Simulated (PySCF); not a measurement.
# Run report: ZnHSCl, reaction-energy calculation

The run: reaction-energy calculation of ZnHSCl, SMILES [SH][Zn][Cl]. Method and program: MP2/def2-TZVPD reaction energy of separated species, gas phase (PySCF 2.14.0).

The geometry comes from this level: PBE0-D3(BJ)/def2-SVPD.

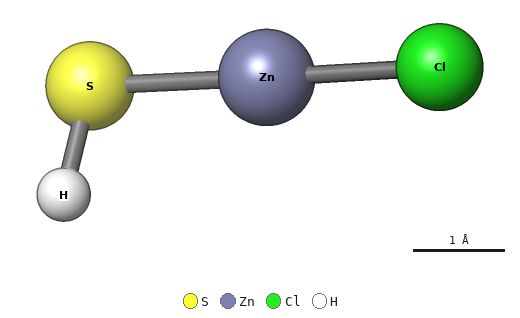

**Figure 1.** The input geometry (ball-and-stick view, seen at an oblique angle). Sticks mark near contacts.

## The input
```
{"job": {"kind": "react", "xc": "MP2", "basis": "def2-TZVPD"}, "charge": 0, "multiplicity": 1}
-1 ClHSZn charge 0 multiplicity 1
S     -1.029700    -0.365280     1.217480
Zn     0.618980    -0.143850    -0.181250
Cl     2.242960     0.056100    -1.531990
H     -1.832240     0.453030     0.495760

-1 ClH charge 0 multiplicity 1
Cl     0.644620    -0.006430     0.008760
H     -0.643400     0.007590    -0.008610

+1 Cl2Zn charge 0 multiplicity 1
Cl     0.091880    -1.937120    -0.830980
Zn     0.000000    -0.000030    -0.000020
Cl    -0.091880     1.937150     0.831000

+1 H2S charge 0 multiplicity 1
S     -0.007340     0.615460     0.001500
H     -0.980980    -0.319520    -0.015300
H      0.968620    -0.317200     0.011220
```

The first line tells a small driver script what to run in PySCF; the rest is the geometry in Å.

Run on 1 CPU thread, shared host.

Launched with:
```bash
OMP_NUM_THREADS=1 python <driver script> task.json out
```

## Log
```
species 1 (ClHSZn)
final grid: 41904 points
cycle   1  E = -2635.4860362021  dE = -2.455e-01  |g| = 4.733e-01  |ddm| = 1.630e+00
cycle   2  E = -2635.5227327324  dE = -3.670e-02  |g| = 4.796e-01  |ddm| = 5.538e-01
cycle   3  E = -2635.5417097375  dE = -1.898e-02  |g| = 5.780e-02  |ddm| = 1.771e-01
cycle   4  E = -2635.5429220235  dE = -1.212e-03  |g| = 2.189e-02  |ddm| = 7.591e-02
cycle   5  E = -2635.5431811225  dE = -2.591e-04  |g| = 5.969e-03  |ddm| = 3.418e-02
cycle   6  E = -2635.5432113909  dE = -3.027e-05  |g| = 1.670e-03  |ddm| = 1.247e-02
cycle   7  E = -2635.5432142232  dE = -2.832e-06  |g| = 4.964e-04  |ddm| = 3.818e-03
cycle   8  E = -2635.5432144440  dE = -2.208e-07  |g| = 1.174e-04  |ddm| = 1.146e-03
cycle   9  E = -2635.5432144578  dE = -1.380e-08  |g| = 3.909e-05  |ddm| = 2.551e-04
cycle  10  E = -2635.5432144594  dE = -1.649e-09  |g| = 9.755e-06  |ddm| = 1.088e-04
cycle  11  E = -2635.5432144595  dE = -7.867e-11  |g| = 3.041e-06  |ddm| = 2.368e-05
converged SCF energy = -2635.5432144595

species 2 (ClH)
final grid: 17120 points
cycle   1  E = -460.0817353028  dE = -1.008e-01  |g| = 2.132e-01  |ddm| = 7.101e-01
cycle   2  E = -460.0969052723  dE = -1.517e-02  |g| = 8.401e-02  |ddm| = 2.053e-01
cycle   3  E = -460.0986386281  dE = -1.733e-03  |g| = 1.826e-02  |ddm| = 5.472e-02
cycle   4  E = -460.0988471932  dE = -2.086e-04  |g| = 6.315e-03  |ddm| = 1.638e-02
cycle   5  E = -460.0988771927  dE = -3.000e-05  |g| = 1.289e-03  |ddm| = 7.398e-03
cycle   6  E = -460.0988784088  dE = -1.216e-06  |g| = 2.807e-04  |ddm| = 1.659e-03
cycle   7  E = -460.0988784620  dE = -5.326e-08  |g| = 4.150e-05  |ddm| = 4.895e-04
cycle   8  E = -460.0988784628  dE = -7.327e-10  |g| = 7.806e-06  |ddm| = 6.177e-05
converged SCF energy = -460.0988784628

species 3 (Cl2Zn)
final grid: 36536 points
cycle   1  E = -2696.8998435414  dE = -2.246e-01  |g| = 4.869e-01  |ddm| = 1.529e+00
cycle   2  E = -2696.9321107861  dE = -3.227e-02  |g| = 5.090e-01  |ddm| = 5.971e-01
cycle   3  E = -2696.9531237472  dE = -2.101e-02  |g| = 5.215e-02  |ddm| = 1.860e-01
cycle   4  E = -2696.9539682929  dE = -8.445e-04  |g| = 1.848e-02  |ddm| = 6.969e-02
cycle   5  E = -2696.9541084634  dE = -1.402e-04  |g| = 4.519e-03  |ddm| = 2.783e-02
cycle   6  E = -2696.9541221881  dE = -1.372e-05  |g| = 1.115e-03  |ddm| = 9.691e-03
cycle   7  E = -2696.9541231603  dE = -9.722e-07  |g| = 3.099e-04  |ddm| = 2.740e-03
cycle   8  E = -2696.9541232144  dE = -5.409e-08  |g| = 6.733e-05  |ddm| = 5.831e-04
cycle   9  E = -2696.9541232175  dE = -3.121e-09  |g| = 1.775e-05  |ddm| = 1.218e-04
cycle  10  E = -2696.9541232178  dE = -2.651e-10  |g| = 4.192e-06  |ddm| = 4.789e-05
converged SCF energy = -2696.9541232178

species 4 (H2S)
final grid: 22496 points
cycle   1  E = -398.6881057431  dE = -1.695e-01  |g| = 2.014e-01  |ddm| = 9.977e-01
cycle   2  E = -398.7050958752  dE = -1.699e-02  |g| = 7.023e-02  |ddm| = 1.849e-01
cycle   3  E = -398.7068534465  dE = -1.758e-03  |g| = 2.154e-02  |ddm| = 5.635e-02
cycle   4  E = -398.7071962522  dE = -3.428e-04  |g| = 6.311e-03  |ddm| = 2.471e-02
cycle   5  E = -398.7072256667  dE = -2.941e-05  |g| = 1.395e-03  |ddm| = 9.171e-03
cycle   6  E = -398.7072271483  dE = -1.482e-06  |g| = 3.129e-04  |ddm| = 2.398e-03
cycle   7  E = -398.7072272340  dE = -8.569e-08  |g| = 5.002e-05  |ddm| = 6.832e-04
cycle   8  E = -398.7072272362  dE = -2.251e-09  |g| = 1.186e-05  |ddm| = 9.128e-05
cycle   9  E = -398.7072272364  dE = -1.270e-10  |g| = 1.951e-06  |ddm| = 2.073e-05
converged SCF energy = -398.7072272364

Reaction energy = -7.513 kcal/mol
```

## Summary

| quantity | value |
| --- | --- |
| outcome | converged |
| wall time | 3.5 s |
| peak memory | 0.46 GiB |

Hardware used: one thread of Arm Neoverse V2. The machine was shared with other jobs.
